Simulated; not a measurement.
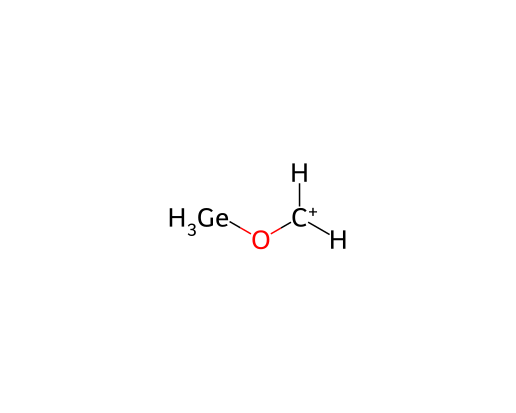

The picture comes from a calculation with the program.

The species has charge +1 and is a spin singlet.

Give its SMILES.

Answer. [CH2+][O][GeH3]

What is the molecular formula?

Answer. CH5GeO, charge +1.

An optimisation with PBE0-D4/def2-TZVP gave a structure of which point group?

Answer. Cs.

Time and hardware: the PBE0-D4/def2-TZVP relaxation behind this (8 atoms in its input) took 31 s on 2 threads of Arm Neoverse V1. The host was shared, and the program was a development build.
